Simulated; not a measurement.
# Electrostatic potential of five layers of 2H-WTe₂

Five layers of 2H-WTe₂ between vacuum on both sides (PBE-D3(BJ), 18 × 18 k-points in the plane). The curve is the electrostatic potential energy of an electron, averaged over planes parallel to the surface; zero is the valence edge.

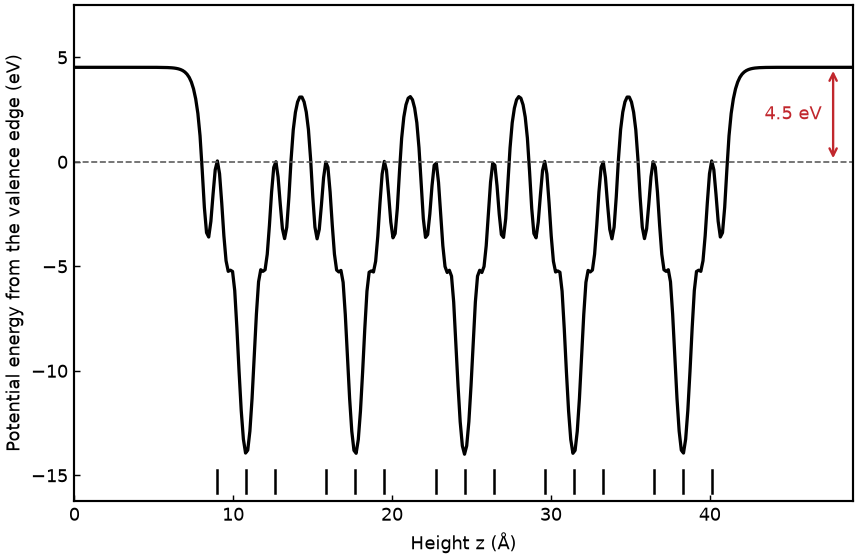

Away from the layers the potential is flat, and its height above the valence edge is the ionisation energy: 4.5 eV on both faces. The ticks at the foot mark the 15 atomic layers, 31.1 Å from the first to the last. Near the atoms the curve depends on how their cores are smoothed; only its flat parts count here. PBE puts the valence edge too high as a rule, so measured ionisation energies tend to be larger. Whether such a sheet can be made isn't tested here.

Values given without a source come from calculations.

The run (SCF, bands and DOS, PBE-D3(BJ), Te2W, 15 atoms, k-mesh 18×18×1, cutoff 420 eV) took 4.3 min on 4 threads of Arm Neoverse V1, shared host.
